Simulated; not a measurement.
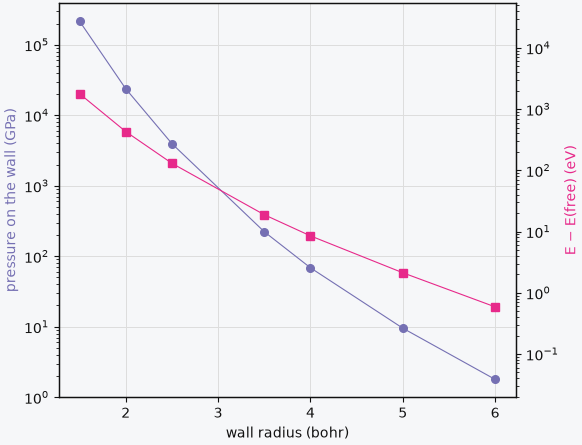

System: No⁺ (Z = 102, 101 electrons), configuration [Rn] 5f14 7s1 (high spin). It is put inside a hard spherical wall of varying radius. Computed with the in-house radial solver: scalar-relativistic Kohn-Sham, LDA (Slater exchange, VWN5 correlation), spin-polarised, spherical densities, finite nucleus. The plot shows the pressure on the wall (left axis) and the energy above the free species (right axis).

### How do pressure and energy grow as the wall closes in?

The pressure grows from 1.8 GPa at 6 bohr through 220 GPa at 3.5 bohr to 220000 GPa at 1.5 bohr, and the energy above the free species from 0.588 eV through 18.8 eV to 1780 eV. The pressure is −dE/dV with V = 4πR³/3.

Time and hardware: 9 timed runs behind this needed 0.38 to 0.53 s of wall time each (median 0.44 s), on one thread (processor not recorded).
